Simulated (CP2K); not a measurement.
# C2H6BN (SMILES BCN=C): PM6

What is the vertical ionisation energy of C2H6BN at PM6? 

The results are computed with CP2K 2026.2.

4 further runs of the same task are left out: 1 that didn't finish, 3 set aside as unsound or not needed.

## Step 1: The molecule

The species is C2H6BN (10 atoms), meant as a singlet with charge 0. SMILES: `BCN=C`. The coordinates come from a GFN2-xTB relaxation. This is one conformer, not always the lowest.

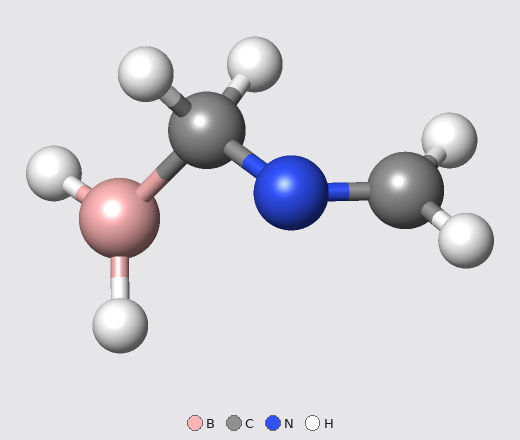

The structure, seen from a chosen angle (boron pink, carbon grey, nitrogen blue, hydrogen white).

## Step 2: Energy and forces at PM6

Input file gas.inp:

```
&GLOBAL
 PROJECT_NAME gas
 RUN_TYPE ENERGY_FORCE
 PRINT_LEVEL MEDIUM
&END GLOBAL

&FORCE_EVAL
 METHOD Quickstep
 &DFT
  &QS
   METHOD PM6
   EPS_DEFAULT 1.0E-10
   &SE
    &COULOMB
     CUTOFF [angstrom] 50
     RC_RANGE [angstrom] 0
    &END COULOMB
    &EXCHANGE
     CUTOFF [angstrom] 50
     RC_RANGE [angstrom] 0
    &END EXCHANGE
   &END SE
  &END QS
  &POISSON
   PERIODIC NONE
   POISSON_SOLVER ANALYTIC
  &END POISSON
  &SCF
   SCF_GUESS ATOMIC
   EPS_SCF 1.0E-06
   MAX_SCF 30
   &OT
    MINIMIZER CG
    PRECONDITIONER FULL_SINGLE_INVERSE
   &END OT
   &OUTER_SCF
    EPS_SCF 1.0E-06
    MAX_SCF 5
   &END OUTER_SCF
  &END SCF
  &PRINT
   &MOMENTS
    PERIODIC F
    REFERENCE COM
    MAX_MOMENT 1
   &END MOMENTS
   &MO_CUBES
    NLUMO 3
    NHOMO -1
    WRITE_CUBE F
   &END MO_CUBES
   &HIRSHFELD OFF
   &END HIRSHFELD
  &END PRINT
 &END DFT
 &SUBSYS
  &CELL
   ABC 11.7 11.4 10.8
   PERIODIC NONE
  &END CELL
  &COORD
   B      4.652560     6.416345     4.923380
   C      6.223730     6.352205     4.989780
   N      6.743380     5.626325     6.106700
   C      7.346590     4.544005     5.940460
   H      4.165870     6.923055     3.990680
   H      3.995740     5.970615     5.776980
   H      6.635160     5.990105     4.029470
   H      6.569730     7.388405     5.100430
   H      7.704260     4.011595     6.809320
   H      7.542980     4.084395     4.962210
  &END COORD
 &END SUBSYS
 &PRINT
  &FORCES ON
  &END FORCES
 &END PRINT
&END FORCE_EVAL
```

On the command line:

```
$ OMP_NUM_THREADS=1 cp2k.psmp gas.inp > gas.out
```

Output:

```text
CP2K| version string:                                       CP2K version 2026.2
 CP2K| Input file name                                                   gas.inp

 GLOBAL| Basis set file name                                           BASIS_SET
 GLOBAL| Potential file name                                           POTENTIAL
 GLOBAL| Coordinate file name                                      __STD_INPUT__
 GLOBAL| Method name                                                        CP2K
 GLOBAL| Project name                                                        gas
 GLOBAL| Run type                                                   ENERGY_FORCE
 GLOBAL| FFT library                                                       FFTW3
 GLOBAL| Diagonalization library                                       ScaLAPACK
 GLOBAL| Global print level                                               MEDIUM
 GLOBAL| Total number of message passing processes                             1
 GLOBAL| Number of threads for this process                                    1
 GLOBAL| CPU model name                                                  UNKNOWN

 CELL| Volume [angstrom^3]:                                          1440.504000
 CELL| Vector a [angstrom]:      11.700     0.000     0.000   |a| =    11.700000
 CELL| Vector b [angstrom]:       0.000    11.400     0.000   |b| =    11.400000
 CELL| Vector c [angstrom]:       0.000     0.000    10.800   |c| =    10.800000
 CELL| Angle (b,c), alpha [degree]:                                    90.000000
 CELL| Angle (a,c), beta  [degree]:                                    90.000000
 CELL| Angle (a,b), gamma [degree]:                                    90.000000
 CELL| Numerically orthorhombic:                                             YES
 CELL| Periodicity                                                          NONE

 GENERATE|  Preliminary Number of Bonds generated:                             0
 GENERATE|  Achieved consistency in connectivity generation.

                                   2008 - 2015

 SEMIEMPIRICAL|                             Coulomb Integral cutoff/taper values
 SEMIEMPIRICAL| Cutoff [a.u.]                                             94.486
 SEMIEMPIRICAL| Taper  [a.u.]                                             94.486
 SEMIEMPIRICAL| Range  [a.u.]                                              0.000

 SEMIEMPIRICAL|                            Exchange Integral cutoff/taper values
 SEMIEMPIRICAL| Cutoff [a.u.]                                             94.486
 SEMIEMPIRICAL| Taper  [a.u.]                                             94.486
 SEMIEMPIRICAL| Range  [a.u.]                                              0.000

 ATOMIC KIND INFORMATION

  1. Atomic kind: B                                     Number of atoms:       1

     Orbital Basis Set                                              Boron_STO-6G

       Number of orbital shell sets:                                           2
       Number of orbital shells:                                               2
       Number of primitive Cartesian functions:                               12
       Number of Cartesian basis functions:                                    4
       Number of spherical basis functions:                                    4
       Norm type:                                                              2

     AE Potential information for                                          Boron
       Gaussian exponent of the core charge distribution:               2.974420
       Electronic configuration (s p d ...):                       2   1   0   0

  2. Atomic kind: C                                     Number of atoms:       2

     Orbital Basis Set                                             Carbon_STO-6G

       Number of orbital shell sets:                                           2
       Number of orbital shells:                                               2
       Number of primitive Cartesian functions:                               12
       Number of Cartesian basis functions:                                    4
       Number of spherical basis functions:                                    4
       Norm type:                                                              2

     AE Potential information for                                         Carbon
       Gaussian exponent of the core charge distribution:               3.373250
       Electronic configuration (s p d ...):                       2   2   0   0

  3. Atomic kind: N                                     Number of atoms:       1

     Orbital Basis Set                                           Nitrogen_STO-6G

       Number of orbital shell sets:                                           2
       Number of orbital shells:                                               2
       Number of primitive Cartesian functions:                               12
       Number of Cartesian basis functions:                                    4
       Number of spherical basis functions:                                    4
       Norm type:                                                              2

     AE Potential information for                                       Nitrogen
       Gaussian exponent of the core charge distribution:               3.555556
       Electronic configuration (s p d ...):                       2   3   0   0

  4. Atomic kind: H                                     Number of atoms:       6

     Orbital Basis Set                                           Hydrogen_STO-6G

       Number of orbital shell sets:                                           1
       Number of orbital shells:                                               1
       Number of primitive Cartesian functions:                                6
       Number of Cartesian basis functions:                                    1
       Number of spherical basis functions:                                    1
       Norm type:                                                              2

     AE Potential information for                                       Hydrogen
       Gaussian exponent of the core charge distribution:              12.500000
       Electronic configuration (s p d ...):                       1   0   0   0

 MOLECULE KIND INFORMATION

 All atoms are their own molecule, skipping detailed information

 TOTAL NUMBERS AND MAXIMUM NUMBERS

  Total number of            - Atomic kinds:                                   4
                             - Atoms:                                         10
                             - Shell sets:                                    14
                             - Shells:                                        14
                             - Primitive Cartesian functions:                 84
                             - Cartesian basis functions:                     22
                             - Spherical basis functions:                     22

  Maximum angular momentum of the orbital basis functions:                     1

 MODULE QUICKSTEP: ATOMIC COORDINATES IN ANGSTROM

   Atom Kind Element         X             Y             Z       Z(eff)     Mass
      1    1 B     5      4.652560      6.416345      4.923380   3.0000  10.8110
      2    2 C     6      6.223730      6.352205      4.989780   4.0000  12.0107
      3    3 N     7      6.743380      5.626325      6.106700   5.0000  14.0067
[... 6 lines of this table left out ...]
     10    4 H     1      7.542980      4.084395      4.962210   1.0000   1.0079

 SCF PARAMETERS         Density guess:                                    ATOMIC
                        --------------------------------------------------------
                        max_scf:                                              30
                        max_scf_history:                                       0
                        max_diis:                                              4
                        --------------------------------------------------------
                        eps_scf:                                        1.00E-06
                        eps_scf_history:                                0.00E+00
                        eps_diis:                                       0.00E+00
                        eps_eigval:                                     1.00E-05
                        --------------------------------------------------------
                        level_shift [a.u.]:                             0.000000
                        --------------------------------------------------------
                        Outer loop SCF in use
                        No variables optimised in outer loop
                        eps_scf                                         1.00E-06
                        max_scf                                                5
                        No outer loop optimization
                        step_size                                       5.00E-01

 PW_GRID| Information for grid number                                          1
 PW_GRID| Cutoff [a.u.]                                                      1.0
 PW_GRID| spherical cutoff:                                                   NO
 PW_GRID|   Bounds   1             -4       4                Points:           9
 PW_GRID|   Bounds   2             -4       4                Points:           9
 PW_GRID|   Bounds   3             -4       4                Points:           9
 PW_GRID| Volume element (a.u.^3)   13.33         Volume (a.u.^3)      9721.0030
 PW_GRID| Grid span                                                    FULLSPACE

 POISSON| Solver                                                        ANALYTIC
 POISSON| Periodicity                                                       NONE

 Extrapolation method: initial_guess

 Number of electrons:                                                         22
 Number of occupied orbitals:                                                 11
 Number of molecular orbitals:                                                11

 Number of orbital functions:                                                 22
 Number of independent orbital functions:                                     22

 SCF WAVEFUNCTION OPTIMIZATION

  ----------------------------------- OT ---------------------------------------
  Minimizer      : CG                  : conjugate gradient
  Preconditioner : FULL_SINGLE_INVERSE : inversion of
                                         H + eS - 2*(Sc)(c^T*H*c+const)(Sc)^T
  Precond_solver : DEFAULT
  Line search    : 2PNT                : 2 energies, one gradient
  stepsize       :    0.08000000                  energy_gap     :    0.08000000
  eps_taylor     :   0.10000E-15                  max_taylor     :             4
  ----------------------------------- OT ---------------------------------------

  Step     Update method      Time    Convergence         Total energy    Change
  ------------------------------------------------------------------------------
     1 OT CG       0.80E-01    0.0     0.32933882       -15.8870702240 -1.59E+01
     - OT LS       0.27E+00    0.0                      -17.6794443563
     2 OT CG       0.27E+00    0.0     0.21536433       -17.2238239950 -1.34E+00
[... 55 lines of this table left out ...]
    30 OT CG       0.19E+00    0.0     0.01061828       -20.5469027747 -2.53E-03

  Leaving inner SCF loop after reaching    30 steps.

  Core-core repulsion energy [eV]:                           1309.09993726448238
  Core Hamiltonian energy [eV]:                              -875.46783894034934
  Two-electron integral energy [eV]:                        -1985.48351358207265
  Electronic energy [eV]:                                   -1868.20959573138566

  Total energy [eV]:                                         -559.10965846690306

  Atomic reference energy [eV]:                               561.53480902298270
  Heat of formation [kcal/mol]:                                55.92530482898063

  outer SCF iter =    1 RMS gradient =   0.11E-01 energy =        -20.5469027747

  ----------------------------------- OT ---------------------------------------
  Minimizer      : CG                  : conjugate gradient
  Preconditioner : FULL_SINGLE_INVERSE : inversion of
                                         H + eS - 2*(Sc)(c^T*H*c+const)(Sc)^T
  Precond_solver : DEFAULT
  Line search    : 2PNT                : 2 energies, one gradient
  stepsize       :    0.08000000                  energy_gap     :    0.08000000
  eps_taylor     :   0.10000E-15                  max_taylor     :             4
  ----------------------------------- OT ---------------------------------------

  Step     Update method      Time    Convergence         Total energy    Change
  ------------------------------------------------------------------------------
     1 OT CG       0.80E-01    0.0     0.01807688       -20.5489077661 -2.00E-03
     - OT LS       0.30E+00    0.0                      -20.5543937801
     2 OT CG       0.30E+00    0.0     0.00882189       -20.5607723676 -1.19E-02
[... 23 lines of this table left out ...]
    14 OT CG       0.29E+00    0.0     0.00000072       -20.5638790045 -1.19E-10

  *** SCF run converged in    14 steps ***

  Core-core repulsion energy [eV]:                           1309.09993726448238
  Core Hamiltonian energy [eV]:                              -873.13302116227032
  Two-electron integral energy [eV]:                        -1991.07704254926102
  Electronic energy [eV]:                                   -1868.67154243690061

  Total energy [eV]:                                         -559.57160517241834

  Atomic reference energy [eV]:                               561.53480902298270
  Heat of formation [kcal/mol]:                                45.27255988664265

  outer SCF iter =    2 RMS gradient =   0.72E-06 energy =        -20.5638790045
  outer SCF loop converged in   2 iterations or   86 steps

 POPULATION ANALYSIS

  # Atom   Element   Kind        Atomic population                    Net charge
       1      B         1                 2.898229                      0.101771
       2      C         2                 4.369408                     -0.369408
       4      C         2                 4.199853                     -0.199853
[... 6 lines of this table left out ...]
      10      H         4                 0.876292                      0.123708
 # Total charge                          22.000000                      0.000000

 SE_DIPOLE| Dipole type                                             non-periodic
 SE_DIPOLE| Moment [a.u.]          -0.12462498       0.15084877       0.76776554
 SE_DIPOLE| Moment [Debye]         -0.31676506       0.38341929       1.95146517
 SE_DIPOLE| Derivative [a.u.]       0.00000000       0.00000000       0.00000000

 *** WARNING in qs_scf_post_se.F:140 :: Printing of MO cube files not ***
 *** implemented for Semi-Empirical method.                           ***

 ENERGY| Total FORCE_EVAL ( QS ) energy [hartree]            -20.563879004562700

 FORCES| Atomic forces [hartree/bohr]
 FORCES|   Atom     x               y               z               |f|
 FORCES|      1  4.81957513E-03 -1.45083597E-03  9.40538976E-04   5.12033622E-03
 FORCES|      2 -3.04231080E-03  4.39772277E-03 -1.88795478E-02   1.96222564E-02
 FORCES|      3 -2.62859535E-02  3.96745983E-02  3.77062517E-02   6.07189140E-02
[... 7 lines of this table left out ...]
 FORCES| Sum     4.71844785E-16  7.80625564E-16  6.10622664E-16
 FORCES| Total atomic force                                       1.09766744E-15

 MEMORY| Estimated peak process memory [MiB]                                 139

 -------------------------------------------------------------------------------
 ----                             MULTIGRID INFO                            ----
 -------------------------------------------------------------------------------
 total grid count     :          1806              cutoff [a.u.]            1.00

 -------------------------------------------------------------------------------
 -                                                                             -
 -                                T I M I N G                                  -
 -                                                                             -
 -------------------------------------------------------------------------------
 SUBROUTINE                       CALLS  ASD         SELF TIME        TOTAL TIME
                                MAXIMUM       AVERAGE  MAXIMUM  AVERAGE  MAXIMUM
 CP2K                                 1  1.0    0.002    0.002    0.352    0.352
 qs_forces                            1  2.0    0.000    0.000    0.346    0.346
 qs_energies                          1  3.0    0.000    0.000    0.344    0.344
 scf_env_do_scf                       1  4.0    0.000    0.000    0.342    0.342
 scf_env_do_scf_inner_loop           86  5.0    0.003    0.003    0.333    0.333
 qs_scf_new_mos                      86  6.0    0.000    0.000    0.295    0.295
 qs_scf_loop_do_ot                   86  7.0    0.000    0.000    0.294    0.294
 ot_scf_mini                         86  8.0    0.000    0.000    0.273    0.273
 dbcsr_multiply_generic            1200 11.0    0.016    0.016    0.249    0.249
 ot_mini                             86  9.0    0.000    0.000    0.136    0.136
 qs_ot_get_derivative                44 10.0    0.000    0.000    0.121    0.121
 make_m2s                          2400 12.0    0.008    0.008    0.105    0.105
 qs_ot_get_p                         88  9.0    0.000    0.000    0.101    0.101
 qs_ot_get_derivative_diag           38 11.0    0.000    0.000    0.080    0.080
 multiply_cannon                   1200 12.0    0.041    0.041    0.067    0.067
 -------------------------------------------------------------------------------

 -------------------------------------------------------------------------------
```

Run time: 0.54 s. Hardware: 1 thread of Arm Neoverse V2, shared host.

(Continued in part 2 of 2.)
